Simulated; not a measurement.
Sr₉Ti₇O₂₄: several calculations on one system

### Relaxation

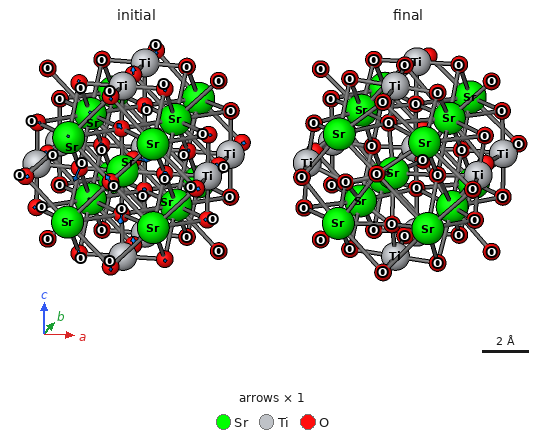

The structure of a defect cell of composition Sr$_{9}$Ti$_{7}$O$_{24}$ (cell charge +1) before (left) and after (right) a relaxation, at one scale. The blue arrows give the displacements, at their true length.

The picture is a ball-and-stick view of the atoms within 5.8 Å of the atom that moves most (axes of the cell of the calculation (origin shifted)), seen slightly off an axis.

All numbers below come from DFT, PBEsol, PAW, plane waves. (plane-wave cutoff 420 eV; k-point mesh 1 × 1 × 1; mesh shifted by (0.25, 0.25, 0.25); collinear spin; atoms relaxed in a fixed cell; force threshold 0.03 eV/Å; at most 80 steps)

> Describe what moved and what it gained.

The largest moves, 0.79 Å, are those of O atoms. By element the largest moves are O 0.79 Å, Sr 0.23 Å, Ti 0.15 Å. The cell doesn't change. Among the contacts that change: O–Sr 2.742 → 3.567 Å, O–Sr 2.715 → 3.458 Å, O–Sr 2.764 → 3.501 Å, O–Sr 2.761 → 3.452 Å. Near contacts open, among them: O–Sr (2.74 → 3.57 Å). Bond angles that change, for instance: Sr–O–Ti 176.9° → 130.9°, Sr–O–Ti 178.7° → 134.2°, Sr–O–Ti 178.2° → 141.0°. After 16 geometry steps the energy has fallen by 4.803 eV per cell of the calculation. Largest force component: 5.1 eV/Å at the start, 0.017 eV/Å at the end.

Limits of the set-up: the periodic images lie only 7.8 Å apart, so the values are limited by the cell's size; the cell is charged, on a uniform background, and energies carry no finite-size correction.

### Relaxation

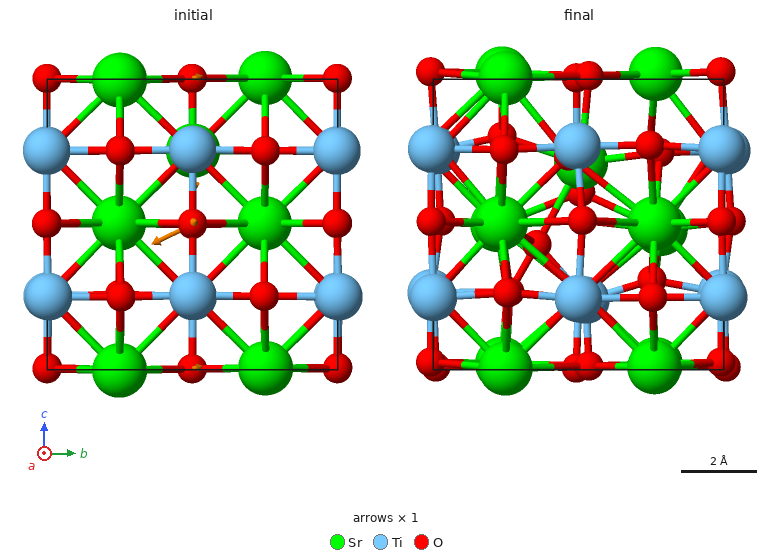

The structure of a defect cell of composition Sr₉Ti₇O₂₄ (cell charge +3) before (left) and after (right) a relaxation, at one scale. The orange arrows give the displacements, at their true length.

The picture is a ball-and-stick view of the cell of the calculation (origin shifted), seen along the a axis.

Theory: DFT, PBEsol, PAW, plane waves. (plane-wave cutoff 420 eV; k-point mesh 1 × 1 × 1; mesh shifted by (0.25, 0.25, 0.25); collinear spin; atoms relaxed in a fixed cell; force threshold 0.03 eV/Å; at most 80 steps)

### Summarise the run.

After 22 geometry steps the energy has fallen by 6.539 eV per cell of the calculation. Largest force component: 5.2 eV/Å at the start, 0.021 eV/Å at the end. The atom that moves furthest is an O atom (1.23 Å along [0 −2 −1]). By element the largest moves are O 1.23 Å, Sr 0.39 Å, Ti 0.22 Å. The lattice vectors keep their values. Near-neighbour distances that change, for instance: O–O 2.766 → 1.452 Å, O–O 2.705 → 1.463 Å, O–Sr 2.742 → 3.938 Å, O–Sr 2.715 → 3.842 Å. Near contacts open, among them: O–Sr (2.71 → 3.84 Å), O–Sr (2.74 → 3.94 Å), O–Sr (2.76 → 3.82 Å), O–Sr (2.77 → 3.78 Å). Among the angles between lasting bonds that change: Sr–O–Ti 176.9° → 110.1°, Sr–O–Ti 178.2° → 122.4°, O–Ti–O 177.9° → 133.3°. The program noted that the starting moments weren't kept.

Limits of the set-up: the periodic images lie only 7.8 Å apart, so the values are limited by the cell's size; the cell is charged, on a uniform background, and energies carry no finite-size correction.

### Defect

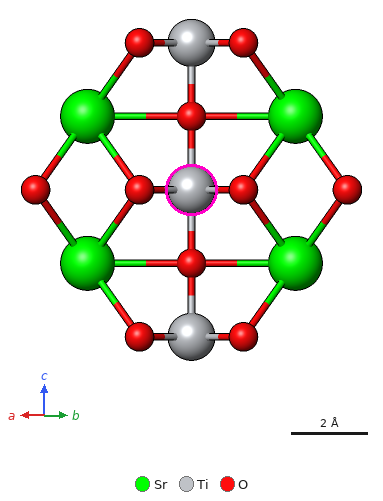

Perfect SrTiO₃. A ball-and-stick model of the atoms within 4.6 Å of one point, in a slice 4.2 Å thick across the line of sight, seen along [110].

Computed with DFT, PBEsol, PAW, plane waves. (plane-wave cutoff 420 eV; k-point mesh 1 × 1 × 1; mesh shifted by (0.25, 0.25, 0.25); collinear spin) Fermi-Dirac smearing of 0.01 eV. A uniform background neutralises the charged cell. The axes drawn are those of the host's conventional cell.

A titanium atom is replaced by strontium at the ringed place, in charge state +1. The supercell has 40 sites, and the atoms are relaxed at the host's cell.

Question: How do the neighbours respond?

Answer: In the host the Ti atom has 6 O at 1.95 Å; the Sr atom ends with 6 O at 2.25 to 2.29 Å. Of the host's atoms, an oxygen atom moves furthest from its site, by 0.81 Å. The Sr atom itself moves about 0.20 Å from where it was put, the exact value depending on how a shift of the host is counted. The cell's net moment is 3.00 μB.

The relaxed defect, seen from the same direction:

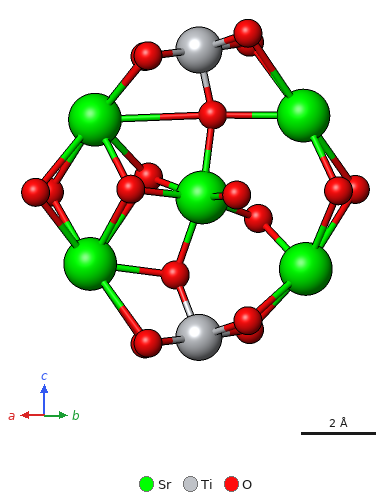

Limits of the set-up: the periodic images lie only 7.8 Å apart, so the values are limited by the cell's size; the cell is charged, on a uniform background, and energies carry no finite-size correction.

### Defect

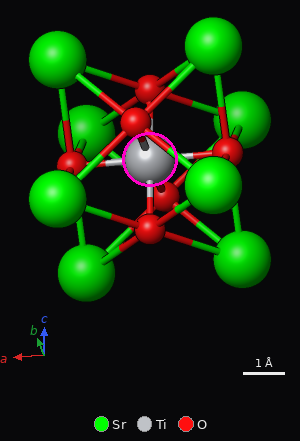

Perfect SrTiO₃. A ball-and-stick model of the atoms within 3.8 Å of one point, seen from a free direction.

Method: DFT, PBEsol, PAW, plane waves. (plane-wave cutoff 420 eV; k-point mesh 1 × 1 × 1; mesh shifted by (0.25, 0.25, 0.25); collinear spin) Fermi-Dirac smearing of 0.01 eV. A uniform background neutralises the charged cell. The axes drawn are those of the host's conventional cell.

A titanium atom is replaced by strontium at the ringed place, in charge state +3. The supercell has 40 sites, and the atoms are relaxed at the host's cell.

**Predict the relaxed surroundings of the defect.**

In the host the Ti atom has 6 O at 1.95 Å; the Sr atom ends with 6 O at 2.23 to 2.51 Å. Of the host's atoms, an oxygen atom moves furthest from its site, by 1.29 Å. The Sr atom itself moves about 0.42 Å from where it was put, the exact value depending on how a shift of the host is counted. The cell's net moment is 1.00 μB.

The relaxed defect, seen from the same direction:

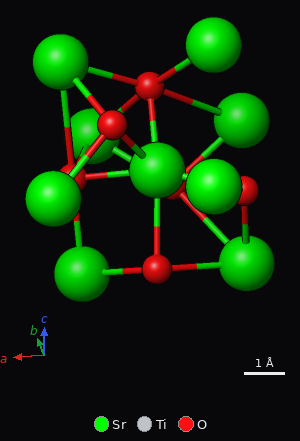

Limits of the set-up: the periodic images lie only 7.8 Å apart, so the values are limited by the cell's size; the cell is charged, on a uniform background, and energies carry no finite-size correction.

Time and hardware: of two timed runs behind this (PBEsol relaxation; inputs of 40 atoms), the shorter took 2 min of wall time and the longer 3.4 min, on 7 threads of Arm Neoverse V2. Launch command: `dft run in.yaml --threads 7 --pin off --max-ram 13300MiB --runs-dir r --events-out ev --progress --plain`. The machines were shared, and the program was a development build.
